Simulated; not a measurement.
**ZrTi3O8: the cell at several levels of theory**

Aim: relax ZrTi3O8 built on the tetragonal host prototype with PBE, r2SCAN and PBEsol and see how far the functionals disagree on the cell. This is a trial cell built on a prototype, not taken from a measured structure, and it needn't be the compound's ground state.

Code: an electronic-structure code. PAW datasets, plane waves, zero pressure. The calculation is spin-unpolarised, and the structure need not be a phase that has been made.

## (1) Starting point

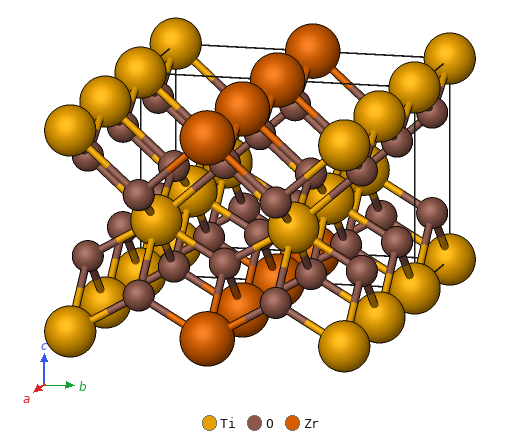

The structure, slightly off an axis: titanium amber, oxygen brown, zirconium orange. 3×1×1 cells are drawn.

As a file:

```
Ti O Zr
1.0
     3.44885    0.00000    0.00000
     0.00000    6.89771    0.00000
     0.00000    0.00000    5.01318
Ti O Zr
3 8 1
Direct
  0.50000 0.25000 0.50000
  0.00000 0.00000 0.00000
  0.50000 0.75000 0.50000
  0.50000 0.00000 0.30279
  0.00000 0.25000 0.19721
  0.00000 0.25000 0.69721
  0.50000 0.00000 0.80279
  0.50000 0.50000 0.30279
  0.00000 0.75000 0.19721
  0.00000 0.75000 0.69721
  0.50000 0.50000 0.80279
  0.00000 0.50000 0.00000
```

## (2) Relaxing with PBE

File input.yaml:

```yaml
crystal:
  lattice:
    - [3.44885283, 0.0, 0.0]
    - [0.0, 6.89770566, 0.0]
    - [0.0, 0.0, 5.0131791]
  atoms:
    - { symbol: Ti, position: [0.5, 0.25, 0.5] }
    - { symbol: Ti, position: [0.0, 0.0, 0.0] }
    - { symbol: O, position: [0.5, 0.0, 0.30279212] }
    - { symbol: O, position: [0.0, 0.25, 0.19720788] }
    - { symbol: O, position: [0.0, 0.25, 0.69720788] }
    - { symbol: O, position: [0.5, 0.0, 0.80279212] }
    - { symbol: Ti, position: [0.5, 0.75, 0.5] }
    - { symbol: Zr, position: [0.0, 0.5, 0.0] }
    - { symbol: O, position: [0.5, 0.5, 0.30279212] }
    - { symbol: O, position: [0.0, 0.75, 0.19720788] }
    - { symbol: O, position: [0.0, 0.75, 0.69720788] }
    - { symbol: O, position: [0.5, 0.5, 0.80279212] }
kpoints:
  mp_grid: { grid: [6, 4, 6] }
hamiltonian:
  xc: pbe
scf:
  occupations: { method: fermi_dirac, width: 0.02 }
relax:
  f_tol: 0.005
  cell: {}
```

Standard output:

```text
Engine: dft, x86_64-unknown-linux-gnu
Pseudopotentials: kind: paw
Pseudopotential: Ti, paw, valence charge 12, recommended cutoff 420 eV (normal), Ti.paw
Pseudopotential: O, paw, valence charge 6, recommended cutoff 420 eV (normal), O.paw
Pseudopotential: Zr, paw, valence charge 12, recommended cutoff 420 eV (normal), Zr.paw
Functional definition: PBE
  parameter kappa = 0.804
  parameter beta = 0.06672455060314922
  exchange = pbe_x(kappa = kappa, mu = beta*pi^2/3)
  correlation = pbe_c(beta = beta)
Crystal: 12 atoms, lattice volume = 119.259 Å³
Basis set: ecut = 420 eV, 2341 PW (Γ), exchange–correlation on 48×96×72 points (8 copies of the dense FFT grid, shifted against one another)
Bands: 60, of which v1, the nominal top of the filled ones, is band 48 counted from 1 (47 counted from 0)
Symmetry: 4 space group operations
Space group: Pmm2 (ITA 25), of the structure as read, at distance tolerance 4.9e-5 Å
k-points: 48 of 144 (time reversal used)
Non-local potential: Ti, projectors of the file, l = 0: 3, l = 1: 2, l = 2: 3, l = 3: 1
Non-local potential: O, projectors of the file, l = 0: 2, l = 1: 2, l = 2: 1
Non-local potential: Zr, projectors of the file, l = 0: 3, l = 1: 2, l = 2: 2, l = 3: 2
PAW form: soft (Blöchl's): semilocal exchange-correlation on the pseudo side does not see the compensation charge
PAW one-centre angular grid: Ti, 590 points (default); XC on 64 Gauss nodes
PAW one-centre angular grid: O, 110 points (default); XC on 64 Gauss nodes
PAW one-centre angular grid: Zr, 590 points (default); XC on 64 Gauss nodes
Initial density: superposition of atomic densities (neutral atoms: chi_scale 0, normalization atom), corrected by the library's trained network
Initial wavefunctions: pseudopotential atomic-orbital guess
Functional: x = pbe(κ = 0.804, μ = 0.2195149727645171), c = pbe(β = 0.06672455060314922)
SCF iter   1: F=—  HF=-16237.741399 eV  |F-HF|=—  |Δ(HF+E_count)|=         —  Δρ=4.48e-3  dr2=1.92e-2  ethr=1.77e-3  ⟨swp⟩=6.0  Hψ=10657  notcnv=0  defer=1
preconditioner: auto → Resta (q_TF=auto, 2.631 Å⁻¹)  ε∞=7.4  [insulator: Δε(μ)=2.116 eV  Ē_g=11.232 eV  σ=0.020 eV  W_gap=1.00  n_scr=38 (ndim 8)  ℏωp=28.4 eV  f_vac=0.018  D(μ)=0.00/eV (n_scr^D=0)  ε∞_Penn≈7.4]
SCF iter   2: F=—  HF=-16237.741711 eV  |F-HF|=—  |Δ(HF+E_count)|=   3.12e-4  Δρ=2.70e-3  dr2=4.62e-3  ethr=2.00e-5  ⟨swp⟩=2.1  Hψ=5717  notcnv=0  defer=288
SCF iter   3: F=—  HF=-16237.742531 eV  |F-HF|=—  |Δ(HF+E_count)|=   8.20e-4  Δρ=1.39e-3  dr2=1.50e-3  ethr=4.81e-6  ⟨swp⟩=2.0  Hψ=4021  notcnv=0  defer=288
SCF iter   4: F=—  HF=-16237.743225 eV  |F-HF|=—  |Δ(HF+E_count)|=   6.93e-4  Δρ=5.34e-4  dr2=3.21e-4  ethr=1.56e-6  ⟨swp⟩=2.0  Hψ=3854  notcnv=0  defer=288
SCF iter   5: F=—  HF=-16237.742575 eV  |F-HF|=—  |Δ(HF+E_count)|=   6.50e-4  Δρ=1.57e-4  dr2=4.38e-5  ethr=3.34e-7  ⟨swp⟩=2.0  Hψ=3694  notcnv=0  defer=288
SCF iter   6: F=—  HF=-16237.742398 eV  |F-HF|=—  |Δ(HF+E_count)|=   1.77e-4  Δρ=1.16e-4  dr2=1.89e-5  ethr=4.56e-8  ⟨swp⟩=2.0  Hψ=3889  notcnv=0  defer=288
SCF iter   7: F=—  HF=-16237.742399 eV  |F-HF|=—  |Δ(HF+E_count)|=   7.65e-7  Δρ=3.50e-5  dr2=1.72e-6  ethr=1.97e-8  ⟨swp⟩=2.0  Hψ=3880  notcnv=0  defer=288
SCF iter   8: F=—  HF=-16237.742400 eV  |F-HF|=—  |Δ(HF+E_count)|=   1.01e-6  Δρ=2.61e-5  dr2=7.96e-7  ethr=1.79e-9  ⟨swp⟩=2.0  Hψ=4048  notcnv=0  defer=288
SCF iter   9: F=-16237.742400 eV  HF=-16237.742400 eV  |F-HF|=3.40e-9  |Δ(HF+E_count)|=   3.24e-8  Δρ=6.58e-6  dr2=5.28e-8  ethr=1.04e-10  ⟨swp⟩=3.0  Hψ=11385  notcnv=0
SCF 1 converged in 9 iterations: F = -16237.742400 eV  dr2 = 5.28e-8
relax step   1: F+E_penalty+E_count = -16237.74240023 eV  Δ(F+E_penalty+E_count) = +0.000e0 eV  max|allowed force component| = 2.215e0 eV/Å  Δτ_max = 0.0000 Å  P = +4.476 GPa  Ω = 119.259 Å³  (9 SCF iters, dr2 threshold 1.00e-7 eV, accepted)
[... from here on, the SCF cycles and remarks between the steps are left out, and one step in 2 is shown ...]
relax step   2: F+E_penalty+E_count = -16238.20323405 eV  Δ(F+E_penalty+E_count) = -4.608e-1 eV  max|allowed force component| = 1.002e0 eV/Å  Δτ_max = 0.0942 Å  P = -1.678 GPa  Ω = 122.062 Å³  energy of the carried Pulay correction = -1.442e-2 eV  (9 SCF iters, dr2 threshold 1.20e-6 eV, accepted)
relax step   4: F+E_penalty+E_count = -16238.61278155 eV  Δ(F+E_penalty+E_count) = -1.611e-1 eV  max|allowed force component| = 4.040e-1 eV/Å  Δτ_max = 0.1950 Å  P = -0.012 GPa  Ω = 126.310 Å³  energy of the carried Pulay correction = -3.566e-2 eV  (9 SCF iters, dr2 threshold 1.20e-6 eV, accepted)
relax step   6: F+E_penalty+E_count = -16238.66885210 eV  Δ(F+E_penalty+E_count) = -2.617e-2 eV  max|allowed force component| = 3.060e-1 eV/Å  Δτ_max = 0.0359 Å  P = +0.154 GPa  Ω = 126.998 Å³  energy of the carried Pulay correction = -3.903e-2 eV  (8 SCF iters, dr2 threshold 1.20e-6 eV, accepted)
relax step   8: F+E_penalty+E_count = -16238.73076702 eV  Δ(F+E_penalty+E_count) = -3.576e-2 eV  max|allowed force component| = 3.277e-1 eV/Å  Δτ_max = 0.0414 Å  P = +0.208 GPa  Ω = 127.600 Å³  energy of the carried Pulay correction = -4.196e-2 eV  (7 SCF iters, dr2 threshold 1.20e-6 eV, accepted)
relax step  10: F+E_penalty+E_count = -16238.76874151 eV  Δ(F+E_penalty+E_count) = -3.841e-3 eV  max|allowed force component| = 2.041e-1 eV/Å  Δτ_max = 0.0567 Å  P = +0.047 GPa  Ω = 130.162 Å³  energy of the carried Pulay correction = -5.429e-2 eV  (8 SCF iters, dr2 threshold 1.20e-6 eV, accepted)
relax step  12: F+E_penalty+E_count = -16238.77607478 eV  Δ(F+E_penalty+E_count) = -1.955e-3 eV  max|allowed force component| = 1.125e-1 eV/Å  Δτ_max = 0.0103 Å  P = +0.744 GPa  Ω = 129.741 Å³  energy of the carried Pulay correction = -5.228e-2 eV  (7 SCF iters, dr2 threshold 3.16e-7 eV, rejected (line search))
relax step  14: F+E_penalty+E_count = -16238.77676383 eV  Δ(F+E_penalty+E_count) = -7.224e-4 eV  max|allowed force component| = 8.175e-3 eV/Å  Δτ_max = 0.0026 Å  P = +0.023 GPa  Ω = 130.005 Å³  energy of the carried Pulay correction = -5.354e-2 eV  (7 SCF iters, dr2 threshold 3.79e-8 eV, accepted)
relax step  16: F+E_penalty+E_count = -16238.97172073 eV  Δ(F+E_penalty+E_count) = -1.950e-1 eV  max|allowed force component| = 1.744e-2 eV/Å  Δτ_max = 0.0000 Å  P = +2.027 GPa  Ω = 130.022 Å³  stress off target by 3.40e0 GPa  SCF on the basis re-selected at this cell (its energy is not comparable with the rows above)  (11 SCF iters)
relax step  18: F+E_penalty+E_count = -16239.03509620 eV  Δ(F+E_penalty+E_count) = -4.331e-3 eV  max|allowed force component| = 3.213e-1 eV/Å  Δτ_max = 0.0910 Å  P = +1.281 GPa  Ω = 138.671 Å³  energy of the carried Pulay correction = -5.369e-2 eV  (8 SCF iters, dr2 threshold 1.20e-6 eV, accepted)
relax step  20: F+E_penalty+E_count = -16239.03386072 eV  Δ(F+E_penalty+E_count) = +1.122e-3 eV  max|allowed force component| = 6.822e-2 eV/Å  Δτ_max = 0.0109 Å  P = -0.125 GPa  Ω = 139.780 Å³  energy of the carried Pulay correction = -6.269e-2 eV  (7 SCF iters, dr2 threshold 8.16e-7 eV, accepted)
relax step  22: F+E_penalty+E_count = -16239.03542826 eV  Δ(F+E_penalty+E_count) = +5.192e-4 eV  max|allowed force component| = 1.193e-2 eV/Å  Δτ_max = 0.0021 Å  P = -0.003 GPa  Ω = 139.657 Å³  energy of the carried Pulay correction = -6.166e-2 eV  (6 SCF iters, dr2 threshold 3.36e-8 eV, accepted)
relax step  24: F+E_penalty+E_count = -16239.13620610 eV  Δ(F+E_penalty+E_count) = -1.006e-1 eV  max|allowed force component| = 5.645e-3 eV/Å  Δτ_max = 0.0000 Å  P = +0.440 GPa  Ω = 139.632 Å³  stress off target by 1.39e0 GPa  SCF on the basis re-selected at this cell (its energy is not comparable with the rows above)  (10 SCF iters)
relax step  26: F+E_penalty+E_count = -16239.13540030 eV  Δ(F+E_penalty+E_count) = +5.764e-3 eV  max|allowed force component| = 2.184e-2 eV/Å  Δτ_max = 0.0178 Å  P = -0.132 GPa  Ω = 145.604 Å³  energy of the carried Pulay correction = -3.089e-2 eV  (7 SCF iters, dr2 threshold 1.20e-6 eV, accepted)
relax step  28: F+E_penalty+E_count = -16239.13624434 eV  Δ(F+E_penalty+E_count) = -1.772e-4 eV  max|allowed force component| = 2.586e-3 eV/Å  Δτ_max = 0.0011 Å  P = -0.003 GPa  Ω = 145.494 Å³  energy of the carried Pulay correction = -3.023e-2 eV  (7 SCF iters, dr2 threshold 5.38e-9 eV, accepted)
relax step  30: F+E_penalty+E_count = -16239.17003720 eV  Δ(F+E_penalty+E_count) = +6.800e-3 eV  max|allowed force component| = 1.800e-1 eV/Å  Δτ_max = 0.0365 Å  P = +0.197 GPa  Ω = 147.950 Å³  energy of the carried Pulay correction = -1.090e-2 eV  (8 SCF iters, dr2 threshold 8.56e-7 eV, accepted)
relax step  32: F+E_penalty+E_count = -16239.16918110 eV  Δ(F+E_penalty+E_count) = -1.098e-4 eV  max|allowed force component| = 1.210e-2 eV/Å  Δτ_max = 0.0026 Å  P = -0.012 GPa  Ω = 148.706 Å³  energy of the carried Pulay correction = -1.457e-2 eV  (6 SCF iters, dr2 threshold 1.21e-7 eV, accepted)
relax step  34: F+E_penalty+E_count = -16239.18644847 eV  Δ(F+E_penalty+E_count) = -1.775e-2 eV  max|allowed force component| = 3.921e-3 eV/Å  Δτ_max = 0.0000 Å  P = +0.046 GPa  Ω = 148.813 Å³  stress off target by 2.50e-1 GPa  SCF on the basis re-selected at this cell (its energy is not comparable with the rows above)  (8 SCF iters)
relax step  36: F+E_penalty+E_count = -16239.18030891 eV  Δ(F+E_penalty+E_count) = +1.603e-3 eV  max|allowed force component| = 5.521e-3 eV/Å  Δτ_max = 0.0040 Å  P = -0.006 GPa  Ω = 150.617 Å³  energy of the carried Pulay correction = -7.768e-3 eV  (8 SCF iters, dr2 threshold 3.38e-8 eV, accepted)
relax step  38: F+E_penalty+E_count = -16239.18878373 eV  Δ(F+E_penalty+E_count) = -8.491e-3 eV  max|allowed force component| = 2.702e-3 eV/Å  Δτ_max = 0.0000 Å  P = +0.023 GPa  Ω = 150.621 Å³  stress off target by 1.18e-1 GPa  SCF on the basis re-selected at this cell (its energy is not comparable with the rows above)  (8 SCF iters)
relax step  40: F+E_penalty+E_count = -16239.18541625 eV  Δ(F+E_penalty+E_count) = +1.160e-3 eV  max|allowed force component| = 1.000e-3 eV/Å  Δτ_max = 0.0035 Å  P = +0.003 GPa  Ω = 151.520 Å³  energy of the carried Pulay correction = -3.730e-3 eV  (11 SCF iters, accepted)
relax step  42: F+E_penalty+E_count = -16239.18779436 eV  Δ(F+E_penalty+E_count) = +1.606e-3 eV  max|allowed force component| = 3.734e-3 eV/Å  Δτ_max = 0.0048 Å  P = -0.002 GPa  Ω = 151.933 Å³  energy of the carried Pulay correction = -1.682e-3 eV  (8 SCF iters, dr2 threshold 7.31e-9 eV, accepted)
relax step  43: F+E_penalty+E_count = -16239.18955089 eV  Δ(F+E_penalty+E_count) = -1.757e-3 eV  max|allowed force component| = 3.731e-3 eV/Å  Δτ_max = 0.0000 Å  P = +0.001 GPa  Ω = 151.933 Å³  stress off target by 1.21e-2 GPa  SCF on the basis re-selected at this cell (its energy is not comparable with the rows above)  (7 SCF iters)
[... 1 line left out ...]
SCF converged after 7 iterations
Free energy (F): -16239.189551 eV
Harris-Foulkes:  -16239.189551 eV  (|F-HF|=2.73e-11)
Internal energy: -16239.189551 eV  (E = F + TS)
E sigma→0 (E₀):  -16239.189551 eV
Fermi energy:    7.929307 eV
--- Per-component energies (eV) ---
  E_band       = -899.771208
  E_kinetic    = 2552.550955
  E_local      = -7918.966946  (includes V_loc(G=0)·N_el)
  E_nonlocal   = 468.803295
  E_hartree    = 3088.909591
  E_xc         = -1048.481112
  E_vxc        = -1315.085467  (∫ρ·V_xc dr)
  E_paw        = -7352.391982  (= ΣΔE_a)
  E_vpaw       = -864.912553  (= ΣTr[D̂ρ^β])
  E_aug_tail   = 0.020073  (compensation charges beyond the density's cutoff)
  E_ewald      = -6029.633425
  E_smearing   = -0.000000  (= −TS)
  E_closure    = -0.000000  (closes the sum)
  Σ components = -16239.189551   (vs F -16239.189551, Δ=0.00e0)
--- Forces (eV/Å), atoms counted from 1 ---
  atom   1  Ti    -0.00000000    -0.00373132     0.00159037
  atom   2  Ti     0.00000000     0.00000000    -0.00175479
  atom   3  O     -0.00000000     0.00000000     0.00152222
  atom   4  O      0.00000000    -0.00007314    -0.00055205
  atom   5  O      0.00000000     0.00019541     0.00053447
  atom   6  O     -0.00000000    -0.00000000     0.00053689
  atom   7  Ti    -0.00000000     0.00373132     0.00159037
  atom   8  Zr    -0.00000000    -0.00000000    -0.00072026
  atom   9  O     -0.00000000    -0.00000000     0.00006387
  atom  10  O      0.00000000     0.00007314    -0.00055205
  atom  11  O      0.00000000    -0.00019541     0.00053447
  atom  12  O      0.00000000     0.00000000    -0.00279951
  max |Σ_I F_I| component: 5.98e-6 eV/Å
--- Stress (GPa, compression-positive) ---
       -0.012075      -0.000000      -0.000000
       -0.000000       0.004467      -0.000000
       -0.000000      -0.000000       0.011723
  P = ⅓ Tr σ = 0.0014 GPa (0.014 kbar)
--- Band table (eV; the first three rows and the last of 48) ---
[... 4 lines left out ...]
--- Relaxed structure (36 steps of the walk, 35 accepted, 7 SCFs on fresh bases) ---
  F+E_penalty+E_count = -16239.18955089 eV   max|allowed force component| = 3.731e-3 eV/Å   (the final SCF, on the basis selected at the relaxed cell)
  cell:  # Å, volume = 151.9330 Å³
    - [3.799238698131896, -9.43020954256988e-33, 2.202687715398401e-16]
    - [-1.886041908513976e-32, 6.222759414479884, -1.6800426972654399e-32]
    - [3.2017800013409134e-16, -1.2210371610780984e-32, 6.426470352604344]
  atoms:
    - { symbol: Ti, position: [0.49999999999999994, 0.24736448639957925, 0.5718867475064662] }
    - { symbol: Ti, position: [-1.9108088475037468e-17, -4.355279375019392e-20, -0.07893637832807544] }
    - { symbol: O, position: [0.49999999999999994, -4.355279375019392e-20, 0.41818331858866] }
    - { symbol: O, position: [-2.4989539441632606e-17, 0.2275557898582802, 0.0939749615327221] }
    - { symbol: O, position: [-7.59132971318979e-18, 0.24855875945810973, 0.6658477533690005] }
    - { symbol: O, position: [0.49999999999999994, -4.3552793750193924e-20, 0.8230784609733296] }
    - { symbol: Ti, position: [0.49999999999999994, 0.7526355136004209, 0.5718867475064662] }
    - { symbol: Zr, position: [-1.557851707423786e-17, 0.5, -0.06435555912193419] }
    - { symbol: O, position: [0.49999999999999994, 0.5, 0.4179208687463801] }
    - { symbol: O, position: [-2.4989539441632612e-17, 0.7724442101417197, 0.0939749615327221] }
    - { symbol: O, position: [-7.591329713189796e-18, 0.7514412405418901, 0.6658477533690005] }
    - { symbol: O, position: [0.49999999999999994, 0.5, 0.8206903643252601] }
```

Run time: 70 s. Hardware: 1 × NVIDIA H100 80GB HBM3 with 2 threads of AMD EPYC 7R13 (Zen 3), shared host; peak host memory 1.1 GiB.

The steps: (the first and last twelve)

| step | energy change (meV/atom) | largest force (eV/Å) | pressure (GPa) | volume (Å³/atom) |
| --- | --- | --- | --- | --- |
| 1 | 0.0 | 2.2148 | 4.48 | 9.938 |
| 2 | -38.4 | 1.0022 | -1.68 | 10.172 |
| 3 | -59.1 | 0.7003 | 1.07 | 10.192 |
| 4 | -72.5 | 0.4040 | -0.01 | 10.526 |
| 5 | -75.0 | 0.2645 | -0.27 | 10.568 |
| 6 | -77.2 | 0.3060 | 0.15 | 10.583 |
| 7 | -79.4 | 0.9586 | 1.76 | 10.602 |
| 8 | -82.4 | 0.3277 | 0.21 | 10.633 |
| 9 | -85.2 | 0.2092 | 0.18 | 10.738 |
| 10 | -85.5 | 0.2041 | 0.05 | 10.847 |
| 11 | -86.0 | 0.0593 | -0.28 | 10.860 |
| 12* | -86.1 | 0.1125 | 0.74 | 10.812 |
| 32 | -118.9 | 0.0121 | -0.01 | 12.392 |
| 33 | -118.9 | 0.0035 | -0.01 | 12.401 |
| 34 | -120.3 | 0.0039 | 0.05 | 12.401 |
| 35 | -120.0 | 0.0080 | 0.08 | 12.520 |
| 36 | -119.8 | 0.0055 | -0.01 | 12.551 |
| 37 | -119.8 | 0.0026 | 0.00 | 12.552 |
| 38 | -120.5 | 0.0027 | 0.02 | 12.552 |
| 39 | -120.3 | 0.0032 | 0.01 | 12.603 |
| 40 | -120.3 | 0.0010 | 0.00 | 12.627 |
| 41 | -120.6 | 0.0009 | 0.01 | 12.627 |
| 42 | -120.4 | 0.0037 | 0.00 | 12.661 |
| 43 | -120.6 | 0.0037 | 0.00 | 12.661 |

A star marks a trial step that the optimiser took back.

Steps 34, 38, 41, 43 solve the same cell on a plane-wave basis chosen anew, so the energy can jump there without a move.

The table lists every geometry solved, with passes on a fresh basis, whose energies don't compare exactly with the rows above.

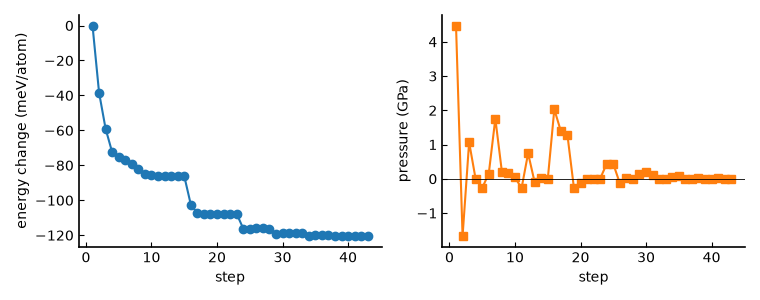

Energy (left) and pressure (right) by step.

Edges and angles are those of the input's own cell, so that the axes keep their names.

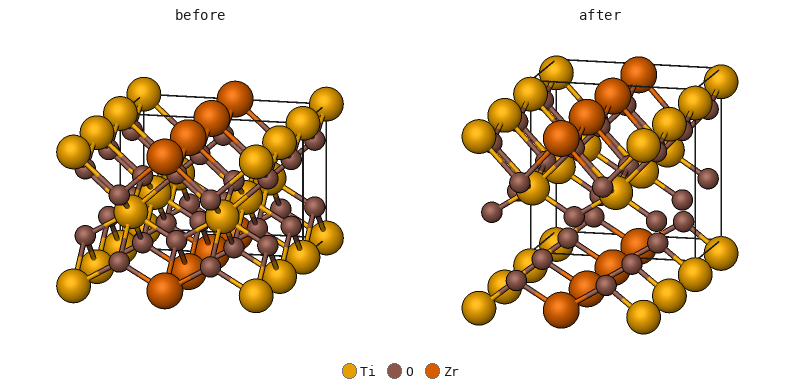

Before and after, at one scale.

|  | before | after | change |
| --- | --- | --- | --- |
| a (Å) | 3.449 | 3.799 | +10.16 % |
| b (Å) | 6.898 | 6.223 | -9.79 % |
| c (Å) | 5.013 | 6.426 | +28.19 % |
| α (°) | 90.000 | 90.000 | +0.00 % |
| β (°) | 90.000 | 90.000 | +0.00 % |
| γ (°) | 90.000 | 90.000 | +0.00 % |
| volume (Å³/atom) | 9.938 | 12.661 | +27.40 % |
| shortest distance (Å) | 1.988 | 1.800 | -9.45 % |
| space group | Pmm2 | Pmm2 | same |

(Part 1 of 3 ends here.)
